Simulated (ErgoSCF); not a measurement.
# ZrO2 (zirconia): USVWN5/STO-3G

What is the vertical ionisation energy of ZrO2 (zirconia) at USVWN5/STO-3G? 

The results are computed with ErgoSCF 3.8.

6 further runs of the same task are left out: 5 that didn't finish, 1 set aside as unsound or not needed.

## Step 1: Starting point

ZrO2: 3 atoms, total charge 0, spin state singlet. SMILES: `[O]=[Zr]=[O]`. Geometry: relaxed at PBE0-D4/def2-TZVP.

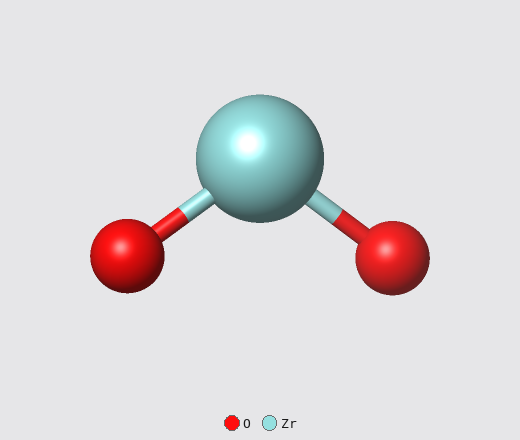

Viewed from a chosen angle; oxygen red, zirconium light teal.

## Step 2: A single-point energy at USVWN5/STO-3G

The input, ergo.in:

```
set_nthreads(1)
scf.max_number_of_iterations = 80
tmpdir = "."
scf.starting_guess_disturbance = 0.02
XC.type = "LMG"
basis = "STO-3G"
scf.output_mulliken_pop = 1
scf.force_unrestricted = 1
spin_polarization = 0
molecule_inline
O    1.23682575   2.36688197   0.73396963
Zr   0.65856955  -0.91028107   0.66480565
O   -1.89539530  -1.45660090  -1.39858630
EOF
run "SVWN5"
```

The basis set STO-3G is read from a file made from the Basis Set Exchange's data (not shown).

The run is started by

```console
$ ergo ergo.in
```

Output, cut to the lines that bear on the results:

```text
[...]
INSC SCF_general constructor, number of basis functions: 37
[...]
INSC Energy   1 =      -3333.53018799749
[...]
INDE PURIFICATION CONVERGED after 38 iterations
[...]
INDE PURIFICATION CONVERGED after 38 iterations
[...]
INDE PURIFICATION CONVERGED after 39 iterations
[...]
INDE E(LUMO) - E(HOMO) <=          0.03591463202 =          0.97728692850 eV
[...]
INSC Energy  40 =      -3647.87503093975  ( diff     -0.000000000000455 )
[...]
RESC CONVERGED after  40 iterations.
RESC FINAL ENERGY:      -3647.87503093975
RESC FINAL <S2> =          0.00000000003
[...]
INSC SCF: dipole_moment_x [atomic units] =       0.85339651
INSC SCF: dipole_moment_y [atomic units] =      -1.17958667
INSC SCF: dipole_moment_z [atomic units] =       0.86139757
[...]
```

Wall time 14 s (1 thread of Arm Neoverse V1, shared host); peak memory 0.26 GiB.

## Step 3: The doublet cation at the same level

The input, run.inp:

```
# O2Zr
set_nthreads(1)
scf.starting_guess_disturbance = 0.02
basis = "STO-3G"
spin_polarization = 1
charge = 1
scf.output_mulliken_pop = 1
XC.type = "LMG"
scf.max_number_of_iterations = 80
tmpdir = "."
molecule_inline
O    1.23682575   2.36688197   0.73396963
Zr   0.65856955  -0.91028107   0.66480565
O   -1.89539530  -1.45660090  -1.39858630
EOF
run "SVWN5"
```

The basis set STO-3G is read from a file made from the Basis Set Exchange's data (not shown).

The run is started by

```console
$ ergo run.inp
```

Output, cut to the lines that bear on the results:

```text
[...]
INSC SCF_general constructor, number of basis functions: 37
[...]
INSC Energy   1 =      -3292.31692748659
[...]
INDE PURIFICATION CONVERGED after 38 iterations
[...]
INDE PURIFICATION CONVERGED after 28 iterations
[...]
INDE PURIFICATION CONVERGED after 39 iterations
[...]
INDE E(LUMO) - E(HOMO) <=          0.02941018993 =          0.80029204165 eV
[...]
INSC Energy  67 =      -3647.64927575041  ( diff     -0.000000000001819 )
[...]
RESC CONVERGED after  67 iterations.
RESC FINAL ENERGY:      -3647.64927575041
RESC FINAL <S2> =          0.76452665759
[...]
INSC SCF: dipole_moment_x [atomic units] =       1.10439468
INSC SCF: dipole_moment_y [atomic units] =      -1.52648899
INSC SCF: dipole_moment_z [atomic units] =       1.11480767
[...]
```

Run time: 22 s. Hardware: 1 thread of Arm Neoverse V1, shared host; peak memory 0.26 GiB.

## Step 4: Outcome

Level: USVWN5/STO-3G.

```
                                          quantity           value
                        singlet ZrO2: total energy  -3647.87503 Eh
                       singlet ZrO2: dipole moment          4.30 D
                      doublet cation: total energy  -3647.64928 Eh
                              doublet cation: ⟨S²⟩           0.765
vertical ionisation energy (to the doublet cation)        6.143 eV
```

In words: Removing an electron at fixed nuclei costs 6.14 eV (593 kJ/mol). In a minimal basis such a difference can be off by several eV, whatever the method. Mulliken charges (singlet ZrO2) run from -0.13 on O1 to +0.26 on Zr2. Relativity is left out (singlet ZrO2) although the molecule holds a heavy atom. Mulliken charges (doublet cation) run from +0.06 on O3 to +0.89 on Zr2; they depend strongly on the basis. Relativity is left out (doublet cation) although the molecule holds a heavy atom.
